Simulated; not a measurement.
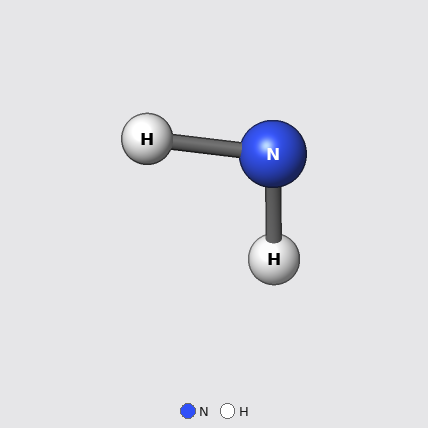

The picture shows the input geometry.

Input:

```yaml
crystal:
  periodic: [false, false, false]
  atoms:
    - {symbol: N, position_ang: [0.342159, -0.202974, 0.168681]}
    - {symbol: H, position_ang: [0.125512, 0.801193, 0.156000]}
    - {symbol: H, position_ang: [-0.467671, -0.598218, -0.324681]}
basis:
  gaussian: {orbitals: "6-31G*"}
total_charge: -1
hamiltonian: {xc: {name: revPBE}, dispersion: d3bj}
md: {timestep: 0.5 fs, n_steps: 20, ensemble: nve, temperature: 1500, initial_velocities: maxwell_boltzmann, seed: 841}
```

Command:

```sh
dft run in.yaml --threads 2 --pin off --events-out ev --progress --plain --max-ram 32768MiB --backend cpu
```

What the program printed (its end):

```
mean field -1518.83429328 eV, -55.8161307751 hartree, gradient 1.5e-5 eV, S^2 0.000000; 1 other end points of the search recorded, 0 dependent functions left out
the calculation of the forces begins
reference -1518.83431290 eV, -55.8161314963 hartree; 5, 5 occupied and 14, 14 virtual orbitals, 223 factors
md step    20: t =    10.00 fs  T =  1055.1 K  F+E_penalty+E_count = -1518.87127580 eV  E_kin = 0.136386 eV  conserved = -1518.73489024 eV  (22 SCF iters)
Total energy: -1518.87129542 eV, -55.8174905787 hartree
Atom 0 at     0.347064    -0.209172     0.170746 Å, force     1.802307     0.477261     1.054745 eV/Å
Atom 1 at     0.060339     0.792825     0.118815 Å, force     0.238741     0.847750     0.224045 eV/Å
Atom 2 at    -0.470658    -0.503727    -0.316187 Å, force    -2.041048    -1.325011    -1.278790 eV/Å
Dipole moment:    -0.278694     0.146664    -0.139400 e Å
```

The run converged.

Time and hardware: the run behind this (3 atoms in its input) needed 4.3 s of wall time on 2 threads (processor not recorded). The program was a development build.
